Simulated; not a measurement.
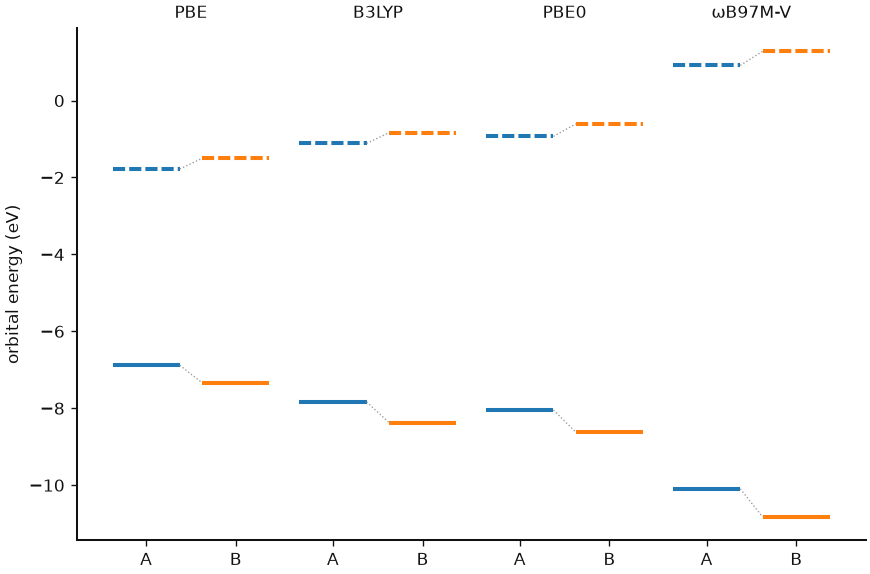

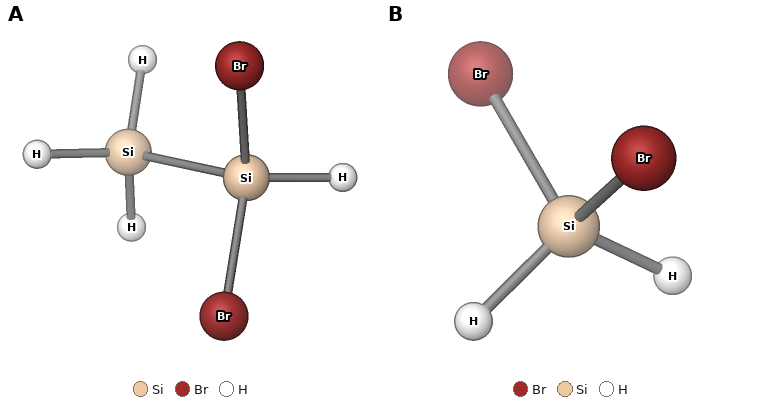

One change: A, Si₂H₄Br₂ (SMILES [SiH3][SiH](Br)Br), becomes B, SiH₂Br₂ (SMILES Br[SiH2]Br). SiH₃ on Si is replaced by H. HOMO (solid) and LUMO (dashed) computed in def2-TZVPP at PBE0-D4/def2-TZVP geometries, both minima by their frequencies, gas phase. Empty levels above zero depend strongly on the basis.

Question: What does the change do to HOMO and LUMO?

Answer: PBE: the HOMO falls by 0.46 eV, the LUMO rises by 0.28 eV, and the separation goes from 5.10 to 5.84 eV. B3LYP: the HOMO falls by 0.54 eV, the LUMO rises by 0.28 eV, and the separation goes from 6.72 to 7.54 eV. PBE0: the HOMO falls by 0.58 eV, the LUMO rises by 0.32 eV, and the separation goes from 7.11 to 8.02 eV. ωB97M-V: the HOMO falls by 0.73 eV, the LUMO rises by 0.37 eV, and the separation goes from 11.01 to 12.11 eV.

Question: Do the functionals agree on the effect?

Answer: They agree on the direction for both levels; the HOMO shift lies between −0.73 and −0.46 eV and the LUMO shift between 0.28 and 0.37 eV, while the separations themselves differ by up to 6.3 eV between functionals.
